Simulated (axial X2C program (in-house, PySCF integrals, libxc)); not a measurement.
SnO⁻: relativistic diatomic calculation

SnO⁻, single determinant with Ω = 3/2 (not the lowest found). Computed at this level: PBE0, two-component X2C with atomic mean-field Coulomb and Gaunt terms, Sn dyall-acv3z, O dyall-av3z (cores contracted) (axial X2C program (in-house, PySCF integrals, libxc)).

### The input
```
{"zs": [50, 8], "q": -1, "bas": ["dyall-acv3z", "dyall-av3z"], "levels": ["PBE0", "HF", "LDA"], "cc": true, "r0": 1.87, "thr": -1.0, "nmax": 90, "npts": 10, "nst": 2, "ntry": 6}
```

The line is the task of a batch: nuclear charges, charge, bases, the levels to run, a first guess of the distance and further settings. This report covers PBE0 with spin-orbit coupling. The log is that of the reference distance 1.881 Å.

Hardware: 1 thread of Arm Neoverse V1, 24 GiB of memory available, shared host.

The run was one of a batch that the task file lists, launched with:
```bash
python <driver script> task.json out
```

### The program's output
```
two-component X2C + atomic mean field  PBE0
basis functions 199  fitting functions 1011  grid points 5077
iter        total energy     max residual
   1      -6248.298302991     1.96e+00
   2      -6248.897633619     4.60e-02
   3      -6248.901799147     3.36e-02
   4      -6248.903950307     1.34e-02
   5      -6248.904170428     5.09e-03
   6      -6248.904293942     6.12e-04
   7      -6248.904296320     1.97e-04
   8      -6248.904296569     4.44e-05
   9      -6248.904296605     2.08e-05
  10      -6248.904296617     7.62e-06
  11      -6248.904296617     5.75e-06
converged
one-electron -8825.52535381  Coulomb 2642.54321550  exact exchange -43.04052951  xc functional -131.88912166  nuclear repulsion 112.53103900  atomic mean-field constant -3.52354615
```

### The points of the curve

| R (Å) | E (hartree) | dipole (D; origin at the first atom, positive when the second is positive) | highest filled (eV) | lowest empty (eV) |
| --- | --- | --- | --- | --- |
| 1.637 | −6248.858786 | −2.08 | 1.19 | 2.18 |
| 1.712 | −6248.886275 | −2.66 | 1.15 | 2.19 |
| 1.768 | −6248.897630 | −3.10 | 1.11 | 2.19 |
| 1.825 | −6248.903163 | −3.55 | 1.06 | 2.18 |
| 1.881 | −6248.904297 | −3.99 | 1.00 | 2.15 |
| 1.947 | −6248.901551 | −4.50 | 0.93 | 2.12 |
| 2.013 | −6248.895688 | −5.00 | 0.84 | 2.07 |
| 2.097 | −6248.885226 | −5.59 | 0.73 | 2.02 |
| 2.201 | −6248.870605 | −5.90 | 0.60 | 2.09 |

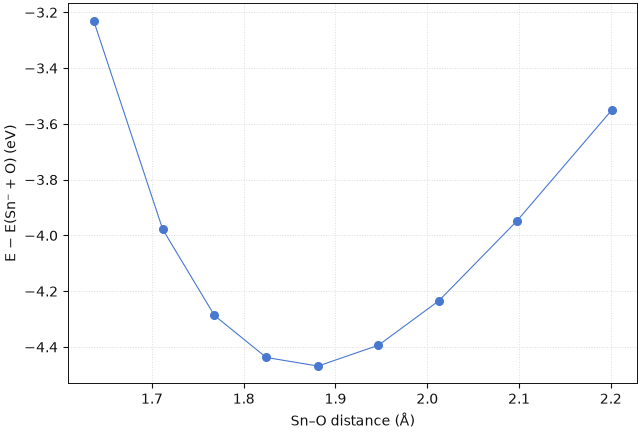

*Energy at 9 bond lengths, for one set of occupations held fixed; the line joins the points.*

A polynomial of degree 6 through 9 points gives rₑ = 1.870 Å, ωₑ = 752.6 cm⁻¹, ωₑxₑ = 2.9 cm⁻¹ and Bₑ = 0.3416 cm⁻¹. The minimum lies 4.47 eV below Sn⁻ + O, each computed as one determinant at the same level.

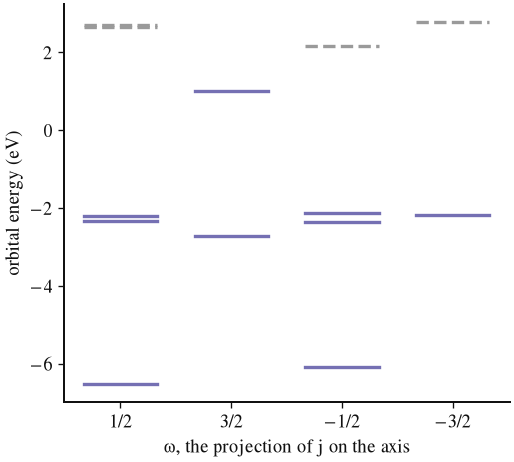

*Orbital energies near the frontier at 1.88 Å, filled (solid) and empty (dashed).*

The highest filled spinor (3/2; 72 % Sn p, 13 % O p) lies at 1.00 eV, the lowest empty one (−1/2; 74 % Sn p, 13 % O p) at 2.15 eV. A filled level above zero is held only by the finite basis .

### Results in brief

```tsv
quantity	value
outcome	converged; a filled level lies above zero
bond length rₑ	1.870 Å
ωₑ	752.6 cm⁻¹
energy at the minimum	−6248.90436 hartree
depth below the fragments	4.47 eV
wall time	14 s
peak memory	0.72 GiB
```

### Remarks

The highest filled level (PBE0, up to 1.19 eV) lies above zero. That is common for anions, where the functional's self-interaction leaves the outer electrons unbound; only the finite basis holds them, so such levels depend on it. Caveats: 9 of the 10 points asked for were kept.
